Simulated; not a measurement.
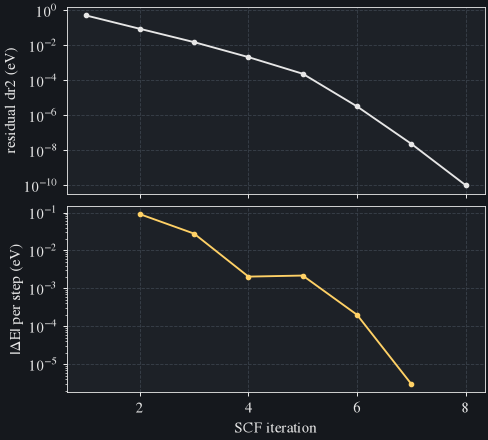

The plot shows the SCF iterations of a calculation: density residual dr2, step-to-step change of the Harris–Foulkes energy. Energy differences below 3 × 10⁻⁶ eV aren't drawn. The starting density is a sum of atomic densities corrected by a trained network.

LaZn (2 atoms in the cell), run with an electronic-structure code.

```
crystal:
  lattice:
    - [2.62808899, 0.0, 0.0]
    - [0.0, 2.62808899, 0.0]
    - [0.0, 0.0, 2.62808899]
  atoms:
    - { symbol: La, position: [0.0, 0.0, 0.0] }
    - { symbol: Zn, position: [0.5, 0.5, 0.5] }
basis:
  ecutwfc: 500
  ecutrho_ratio: 4
kpoints:
  mp_grid: { grid: [10, 10, 10] }
hamiltonian:
  xc: r2scan
scf:
  occupations: { method: gaussian, width: 0.05 }
  max_iter: 80
output:
  forces: true
  stress: true
```

Command:
```bash
dft run input.yaml --threads 2 --pin off --max-ram 2662MiB --backend cpu --events-out ev --progress --plain --runs-dir out
```

> How did this run end?

Converged, in 8 iterations. The residual falls at every step.

> Read the residual at the first and at the last step drawn.

It starts near 0.5 and ends near 10⁻¹⁰ eV.

> Is anything amiss with this input?

The input holds a fault (a lattice far too small). The SCF closed all the same, which doesn't make the results meaningful for the real system.

The run behind this (2 atoms in its input) took 3.2 s (wall time) on 2 threads of Arm Neoverse N1, with a peak memory of 0.34 GiB. The host was shared, and the program was a development build.
